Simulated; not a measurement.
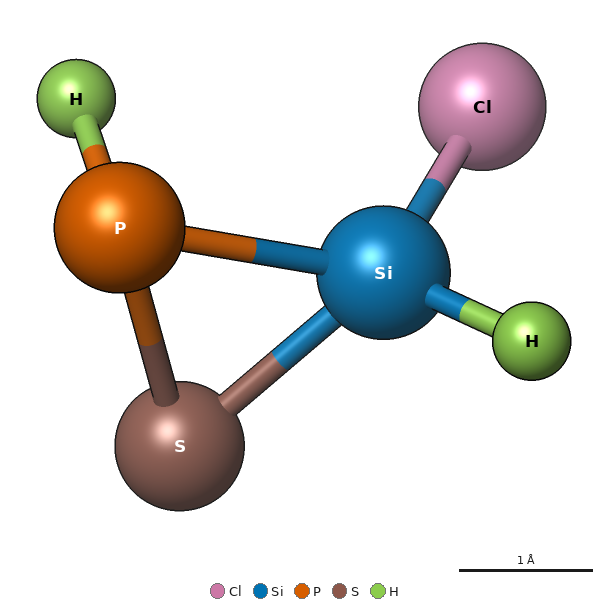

The picture shows the input geometry.

Input:

```yaml
crystal:
  periodic: [false, false, false]
  atoms:
    - {symbol: Cl, position_ang: [-1.703547, 0.977335, -1.052595]}
    - {symbol: Si, position_ang: [0.104189, 0.111690, -0.680308]}
    - {symbol: P, position_ang: [0.873056, -0.060798, 1.373380]}
    - {symbol: S, position_ang: [0.157041, -1.775515, 0.200002]}
    - {symbol: H, position_ang: [0.998371, 0.376213, -1.819985]}
    - {symbol: H, position_ang: [-0.386910, 0.306975, 1.933305]}
basis:
  gaussian: {orbitals: "6-31G*"}
hamiltonian: {xc: {name: PBE}, dispersion: d4}
md: {timestep: 1 fs, n_steps: 50, ensemble: nvt_langevin, temperature: 300, initial_velocities: maxwell_boltzmann, friction: 0.01, seed: 20}
```

Command:

```sh
dft run in.yaml --threads 2 --pin off --events-out ev --progress --plain --max-ram 4352MiB
```

Result (its end):

```
mean field -40538.76858833 eV, -1489.7722674567 hartree, gradient 9.1e-6 eV, S^2 0.000000; 1 other end points of the search recorded, 0 dependent functions left out
the calculation of the forces begins
reference -40538.76862178 eV, -1489.7722686862 hartree; 32, 32 occupied and 48, 48 virtual orbitals, 937 factors
md step    50: t =    50.00 fs  T =   221.3 K  F+E_penalty+E_count = -40539.00043646 eV  E_kin = 0.171607 eV  (28 SCF iters, 3 dispersion substeps)
Total energy: -40539.00046991 eV, -1489.7807889479 hartree
Atom 0 at    -1.829643     0.890346    -1.015458 Å, force    -0.193605     0.294866    -0.071107 eV/Å
Atom 1 at     0.071578     0.221148    -0.629644 Å, force     0.450683    -0.519491    -0.123991 eV/Å
Atom 2 at     0.876271    -0.060167     1.438735 Å, force    -0.425618    -0.508082    -0.366813 eV/Å
Atom 3 at     0.174026    -1.791555     0.044800 Å, force     0.382292     0.645524     0.356752 eV/Å
Atom 4 at     1.035451     0.618460    -1.717135 Å, force    -0.300957     0.027820     0.162300 eV/Å
Atom 5 at    -0.428090     0.137109     2.032043 Å, force     0.087204     0.059363     0.042858 eV/Å
Dipole moment:     0.085952     0.304653     0.026541 e Å
```

The run converged.

Run time: the run behind this (6 atoms in its input) needed 61 s (wall time) on 2 threads of Arm Neoverse V2. The host was shared, and the program was a development build.
